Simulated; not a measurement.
# N on Ta(100): the work function

The potential energy of an electron, averaged over planes parallel to the surface, for a clean slab of Ta(100) and one with N on its upper face (PBE). Zero is each slab's Fermi level.

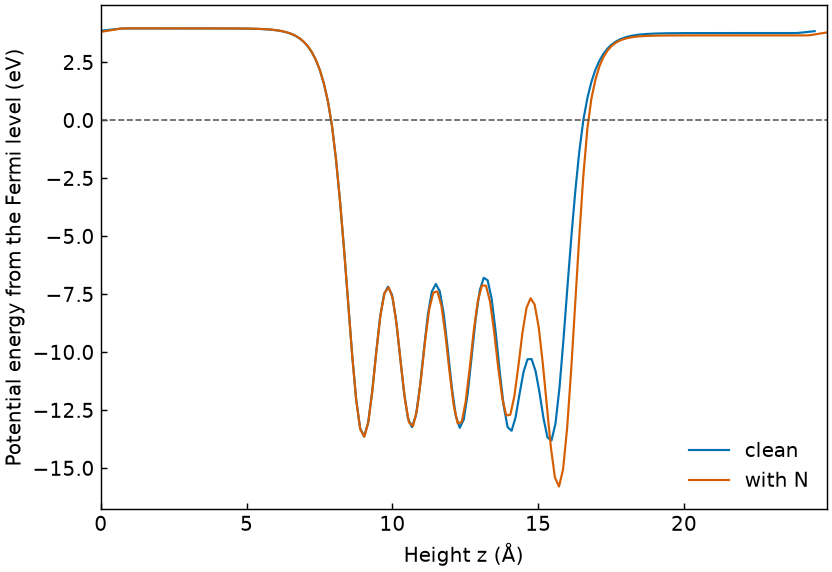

There is one N atom to 21.9 Å² of surface. N lowers the work function of the covered face from 3.77 to 3.66 eV; the bare lower face of the same slab stays at 3.97 eV. A drop means that the layer carries a dipole with its positive end outwards, of 0.01 e Å for each adsorbate. The slopes at the cell's edges are the counter-step of the dipole correction.

Values given without a source come from calculations.

What the underlying runs cost (PBE, cutoff 420 eV), all on 4 threads of Arm Neoverse V2, shared host:

| run | formula | atoms | k-mesh | wall time |
| --- | --- | --- | --- | --- |
| relaxation of atoms | Ta | 5 | 9×9×1 | 17 s |
| relaxation of atoms and DOS | Ta10N | 22 | 5×5×1 | 3.8 min |
